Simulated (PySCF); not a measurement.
**NMR shielding calculation of C$_{2}$H$_{5}$FGeS$_{2}$**

The run: NMR shielding calculation of C$_{2}$H$_{5}$FGeS$_{2}$, SMILES [F][GeH]1[S]CC[S]1. Method and program: GIAO PBE0/6-311G** NMR shielding, non-relativistic, gas phase (PySCF 2.14.0).

The geometry comes from this level: GFN2-xTB. Figures and captions count atoms from 1; the log counts them from 0 in places.

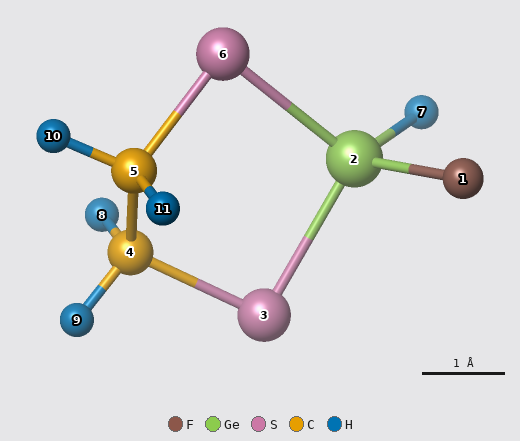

Figure 1. The input geometry (ball-and-stick view, seen at a tilt; atoms are numbered from 1 in the order of the input). Sticks mark near contacts. Bond lengths as drawn: C–C 1.51 Å, C–H 1.09 Å, C–S 1.84 Å, F–Ge 1.78 Å, Ge–H 1.53 Å and Ge–S 2.23 Å.

The input
```
{"job": {"kind": "nmr", "xc": "PBE0", "basis": "6-311G**", "pop": true}, "charge": 0, "multiplicity": 1}
F      2.641133    -0.591290     1.687963
Ge     1.529978     0.565299     0.911686
S      1.126139    -0.111240    -1.171144
C     -0.699970    -0.003485    -0.980977
C     -1.170575    -0.533960     0.355921
S     -0.524117     0.455360     1.764506
H      2.330982     1.835225     1.178858
H     -1.002246     1.033902    -1.123982
H     -1.105882    -0.611963    -1.788558
H     -2.255474    -0.464062     0.427700
H     -0.864542    -1.571114     0.496993
```

The first line tells a small driver script what to run in PySCF; the rest is the geometry in Å.

Run on 1 CPU thread, shared host.

Run as:
```bash
OMP_NUM_THREADS=1 python <driver script> task.json out
```

Log
```
coarse grid: 48072 points
cycle   1  E = -3051.6933471790  dE = -1.318e+00  |g| = 1.720e+00  |ddm| = 2.826e+00
cycle   2  E = -3051.4111997204  dE =  2.821e-01  |g| = 1.877e+00  |ddm| = 1.707e+00
cycle   3  E = -3051.7905142595  dE = -3.793e-01  |g| = 5.722e-01  |ddm| = 1.429e+00
cycle   4  E = -3051.8352891325  dE = -4.477e-02  |g| = 1.766e-01  |ddm| = 3.992e-01
cycle   5  E = -3051.8385678083  dE = -3.279e-03  |g| = 3.017e-02  |ddm| = 1.178e-01
cycle   6  E = -3051.8387036528  dE = -1.358e-04  |g| = 7.423e-03  |ddm| = 3.448e-02
cycle   7  E = -3051.8387185835  dE = -1.493e-05  |g| = 2.022e-03  |ddm| = 1.154e-02
cycle   8  E = -3051.8387195368  dE = -9.534e-07  |g| = 5.604e-04  |ddm| = 2.267e-03
final grid: 97416 points
cycle   9  E = -3051.8387235061  dE =  3.640e-08  |g| = 8.286e-04  |ddm| = 1.472e-03
cycle  10  E = -3051.8387232665  dE =  2.395e-07  |g| = 1.287e-03  |ddm| = 1.779e-03
cycle  11  E = -3051.8387236779  dE = -4.113e-07  |g| = 5.003e-05  |ddm| = 1.125e-03
cycle  12  E = -3051.8387236783  dE = -4.056e-10  |g| = 1.766e-05  |ddm| = 4.474e-05
```

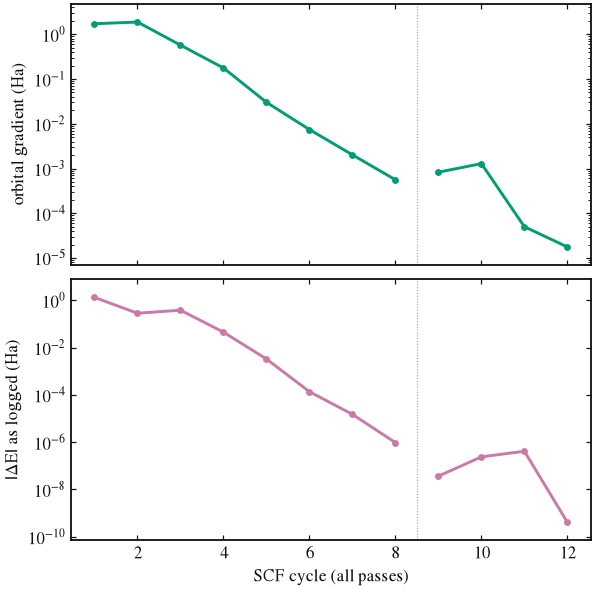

Figure 2. Convergence of the self-consistent field: orbital gradient and size of the energy change against the SCF cycle. The dotted line marks the change from a coarse to the final integration grid. The first 8 cycles use a coarse grid, the final grid takes over at cycle 9, and the field converges after 12 cycles in all.

```
converged SCF energy = -3051.8387236783

GIAO shielding tensors (ppm)
atom      isotropic    diamagn.    paramagn.     s11        s22        s33       span
  0 F      309.032     468.373    -159.342    255.432    310.280    361.383    105.951
  1 Ge    1176.296    2755.767   -1579.471   1095.892   1189.451   1243.544    147.652
  2 S      546.481    1055.244    -508.763    445.851    517.501    676.092    230.241
  3 C      146.052     249.799    -103.747    110.746    156.034    171.376     60.629
  4 C      148.694     249.604    -100.909    117.903    157.550    170.631     52.728
  5 S      535.598    1055.067    -519.469    455.208    498.044    653.541    198.333
  6 H       24.528      26.860      -2.332     17.201     19.062     37.322     20.122
  7 H       29.403      30.658      -1.255     23.403     27.243     37.563     14.159
  8 H       28.716      30.322      -1.606     21.787     27.014     37.348     15.562
  9 H       28.806      30.089      -1.283     22.052     27.067     37.300     15.249
 10 H       29.144      30.482      -1.338     23.451     26.784     37.196     13.745
```

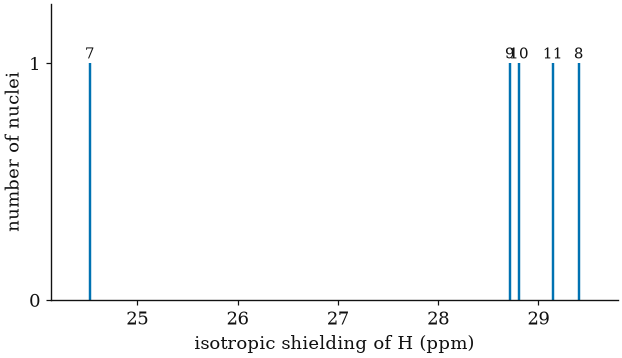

Figure 3. Isotropic shieldings of the hydrogen nuclei in this fixed geometry, labelled by atom number; shielding grows to the right, so chemical shift grows to the left. The least shielded is H7 (24.5 ppm), the most shielded H8 (29.4 ppm).

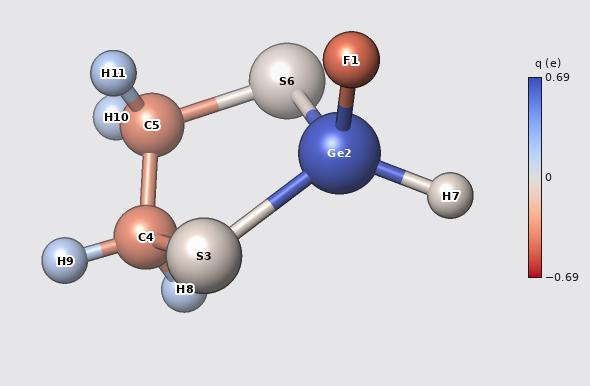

Figure 4. Mulliken charges, as the colour of each atom (ball-and-stick view, seen at a tilt; atoms are numbered from 1 in the order of the input). By element: F −0.45, Ge +0.66, S −0.06 to −0.05, C −0.42 to −0.41 and H −0.05 to +0.21 e.

Key numbers

```tsv
quantity	value
outcome	converged
total energy	−3051.838724 hartree
HOMO	−7.40 eV
LUMO	−0.88 eV
dipole moment	3.47 D
isotropic shielding, F	309.0 ppm
isotropic shielding, Ge	1176.3 ppm
isotropic shielding, S	535.6 to 546.5 ppm
isotropic shielding, C	146.1 to 148.7 ppm
isotropic shielding, H	24.5 to 29.4 ppm
wall time	24 s
peak memory	0.85 GiB
```

Settings chosen away from the usual ones: PBE0/6-311G**. Spin–orbit coupling is left out, which matters for the heavy atoms.

Hardware: one thread of Arm Neoverse V2. The machine was shared with other jobs.
